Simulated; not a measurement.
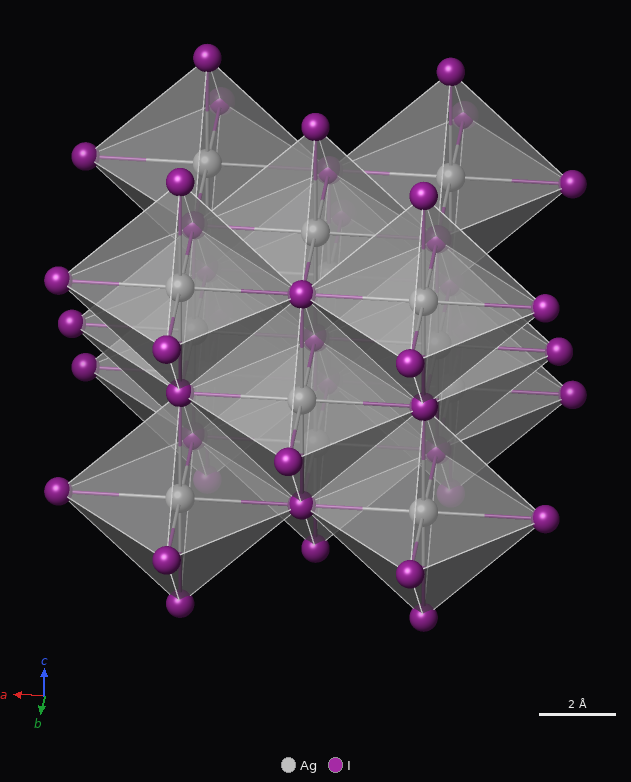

The structure as given in the input (polyhedral view of the cell 4 times as large as that of the calculation, set on its symmetry axes, seen at an oblique angle; polyhedra are completed across the faces of the cell).

# Run report: AgI, single-point calculation

AgI (Fm-3m, 2 atoms in the cell), computed with DFT PBE, scalar-relativistic, plane waves, PAW, no spin polarisation.

The structure was made by swapping elements on the sites of another compound; it need not be a known phase. It belongs to a series of runs on one base structure; here: rock salt type (Fm-3m, No. 225).

Input file:
```yaml
crystal:
  lattice:
    - [0.0, 3.2346537941, 3.2346537941]
    - [3.2346537941, 0.0, 3.2346537941]
    - [3.2346537941, 3.2346537941, 0.0]
  atoms:
    - { symbol: Ag, position: [0.0, 0.0, 0.0] }
    - { symbol: I, position: [0.5, 0.5, 0.5] }
basis:
  ecutwfc: 420
kpoints:
  mp_grid: { grid: [6, 6, 6] }
hamiltonian:
  xc: pbe
scf:
  occupations: { method: gaussian, width: 0.1 }
  lower_state_search: "off"
output:
  forces: true
  stress: true
  eigenvalues: true
```

Launched with:
```bash
dft run input.yaml --threads 1 --pin off --max-ram 2560MiB --backend cpu --events-out ev --progress --plain --runs-dir out
```

The program's output:
```
Engine: dft, aarch64-unknown-linux-gnu
Pseudopotentials: kind: paw
Pseudopotential: Ag, paw, valence charge 19, recommended cutoff 420 eV (normal), Ag.paw
Pseudopotential: I, paw, valence charge 17, recommended cutoff 420 eV (normal), I.paw
Functional definition: PBE
  parameter kappa = 0.804
  parameter beta = 0.06672455060314922
  exchange = pbe_x(kappa = kappa, mu = beta*pi^2/3)
  correlation = pbe_c(beta = beta)
Crystal: 2 atoms, lattice volume = 67.688 Å³
Basis set: ecut = 420 eV, 1363 PW (Γ), exchange–correlation on 64×64×64 points (8 copies of the dense FFT grid, shifted against one another)
Bands: 22, of which v1, the nominal top of the filled ones, is band 18 counted from 1 (17 counted from 0)
Symmetry: 48 space group operations
Space group: Fm-3m (ITA 225), of the structure as read, at distance tolerance 4.1e-5 Å
k-points: 16 of 216
Non-local potential: Ag, projectors of the file, l = 0: 3, l = 1: 2, l = 2: 2, l = 3: 1
Non-local potential: I, projectors of the file, l = 0: 2, l = 1: 2, l = 2: 2, l = 3: 2
PAW form: soft (Blöchl's): semilocal exchange-correlation on the pseudo side does not see the compensation charge
PAW one-centre angular grid: Ag, 590 points (default); XC on 64 Gauss nodes
PAW one-centre angular grid: I, 590 points (default); XC on 64 Gauss nodes
Initial density: superposition of atomic densities (neutral atoms: chi_scale 0, normalization atom), corrected by the library's trained network
Initial wavefunctions: pseudopotential atomic-orbital guess
Functional: x = pbe(κ = 0.804, μ = 0.2195149727645171), c = pbe(β = 0.06672455060314922)
SCF iter   1: F=—  HF=-15103.701382 eV  |F-HF|=—  |Δ(HF+E_count)|=         —  Δρ=5.36e-4  dr2=3.80e-4  ethr=1.77e-3  ⟨swp⟩=6.1  Hψ=1648  notcnv=0
preconditioner: auto → none  [insulator: Δε(μ)=0.910 eV  Ē_g=8.947 eV  σ=0.100 eV  W_gap=1.00  n_scr=14 (ndim 8)  ℏωp=19.1 eV  f_vac=0.082  D(μ)=0.00/eV (n_scr^D=0)  ε∞_Penn≈5.6]
SCF iter   2: F=—  HF=-15103.701352 eV  |F-HF|=—  |Δ(HF+E_count)|=   3.04e-5  Δρ=3.08e-4  dr2=5.33e-5  ethr=1.05e-6  ⟨swp⟩=3.3  Hψ=848  notcnv=0
SCF iter   3: F=—  HF=-15103.701381 eV  |F-HF|=—  |Δ(HF+E_count)|=   2.93e-5  Δρ=1.19e-4  dr2=6.83e-6  ethr=1.48e-7  ⟨swp⟩=2.0  Hψ=621  notcnv=0
SCF iter   4: F=—  HF=-15103.701391 eV  |F-HF|=—  |Δ(HF+E_count)|=   9.39e-6  Δρ=5.31e-5  dr2=1.09e-6  ethr=1.90e-8  ⟨swp⟩=2.0  Hψ=477  notcnv=0
iter 5 did not close the SCF: its close was put off for the readings that it lacked (scf_convergence_deferred on its scf_iter line)
SCF iter   5: F=-15103.701396 eV  HF=-15103.701395 eV  |F-HF|=2.71e-7  |Δ(HF+E_count)|=   4.74e-6  Δρ=1.30e-5  dr2=6.15e-8  ethr=3.02e-9  ⟨swp⟩=2.0  Hψ=496  notcnv=0
SCF iter   6: F=-15103.701396 eV  HF=-15103.701396 eV  |F-HF|=3.91e-9  |Δ(HF+E_count)|=   3.07e-7  Δρ=1.34e-6  dr2=6.36e-10  ethr=1.71e-10  ⟨swp⟩=3.8  Hψ=1504  notcnv=0
SCF 1 converged in 6 iterations: F = -15103.701396 eV  dr2 = 6.36e-10
  greatest PAW one-centre occupation: 1.000 electrons in one spin orbital (limit 2), on the Ag atom at site 0 (counted from 0), in its partial waves of l = 0
SCF converged after 6 iterations
Free energy (F): -15103.701396 eV
Harris-Foulkes:  -15103.701396 eV  (|F-HF|=3.91e-9)
Internal energy: -15103.701396 eV  (E = F + TS)
E sigma→0 (E₀):  -15103.701396 eV
Fermi energy:    7.038624 eV
--- Per-component energies (eV) ---
  E_band       = -766.284318
  E_kinetic    = 714.569645
  E_local      = -5077.677783  (includes V_loc(G=0)·N_el)
  E_nonlocal   = -7.392963
  E_hartree    = 2398.095248
  E_xc         = -309.801121
  E_vxc        = -359.150886  (∫ρ·V_xc dr)
  E_paw        = -8721.354737  (= ΣΔE_a)
  E_vpaw       = -832.823234  (= ΣTr[D̂ρ^β])
  E_aug_tail   = 0.000352  (compensation charges beyond the density's cutoff)
  E_ewald      = -4100.140036
  E_smearing   = -0.000000  (= −TS)
  E_closure    = 0.000000  (closes the sum)
  Σ components = -15103.701396   (vs F -15103.701396, Δ=0.00e0)
--- Forces (eV/Å), atoms counted from 1 ---
  atom   1  Ag    -0.00000000     0.00000000    -0.00000000
  atom   2  I      0.00000000    -0.00000000     0.00000000
  max |Σ_I F_I| component: 6.13e-29 eV/Å
--- Stress (GPa, compression-positive) ---
       -3.405983      -0.000000       0.000000
       -0.000000      -3.405983       0.000000
        0.000000      -0.000000      -3.405983
  P = ⅓ Tr σ = -3.4060 GPa (-34.060 kbar)
--- Band table (eV; the first three rows and the last of 16) ---
  k-point 0: bands = ["-83.4724", "-46.9963", "-46.9963", "-46.9963", "-37.6175", "-37.6175", "-37.6175", "-37.6172", "-37.6172", "-5.4272", "3.9612", "3.9612", "3.9972", "3.9972", "3.9972", "5.6493", "5.6493", "5.6493", "7.4867", "14.8603", "14.8603", "14.8603"]
  k-point 1: bands = ["-83.4724", "-46.9963", "-46.9963", "-46.9963", "-37.6175", "-37.6174", "-37.6174", "-37.6172", "-37.6172", "-5.3447", "3.7604", "3.7604", "3.8551", "4.0274", "4.0274", "4.8005", "5.9151", "5.9151", "8.6289", "13.3905", "14.0552", "14.0552"]
  k-point 2: bands = ["-83.4724", "-46.9964", "-46.9963", "-46.9963", "-37.6174", "-37.6174", "-37.6174", "-37.6171", "-37.6171", "-5.1682", "3.1335", "3.4556", "3.4556", "4.0950", "4.0950", "4.4283", "6.3613", "6.3613", "9.9501", "12.0958", "12.7701", "12.7701"]
  k-point 15: bands = ["-83.4724", "-46.9964", "-46.9964", "-46.9963", "-37.6175", "-37.6173", "-37.6172", "-37.6172", "-37.6171", "-5.0145", "3.4990", "3.6578", "3.7775", "4.1824", "4.2026", "4.3973", "4.7243", "5.0967", "8.8682", "13.0219", "13.4279", "14.2677"]
```

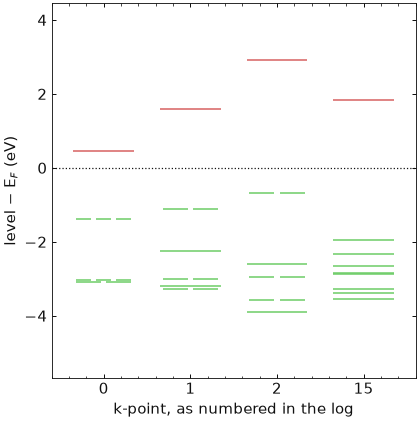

Kohn–Sham levels near the Fermi level (dotted) at the few k-points that the log prints; levels within 0.02 eV of each other stand side by side. Among these points the highest filled and lowest empty levels are 1.13 eV apart; the gap on the full mesh, 0.92 eV, has an edge at a point that isn't printed.

Results in brief:

- outcome: converged
- space group (tolerance 0.01 Å): Fm-3m (225)
- electrons treated: 36
- free energy: −15103.7014 eV
- Fermi energy: 7.039 eV
- gap on the k-point mesh: 0.92 eV
- pressure: −3.41 GPa
- largest force (length of the vector): under 0.001 eV/Å
- hardware: 1 thread of Arm Neoverse N1, 54 GiB of memory available, shared host
- wall time: 2.8 s
- peak memory: 0.31 GiB
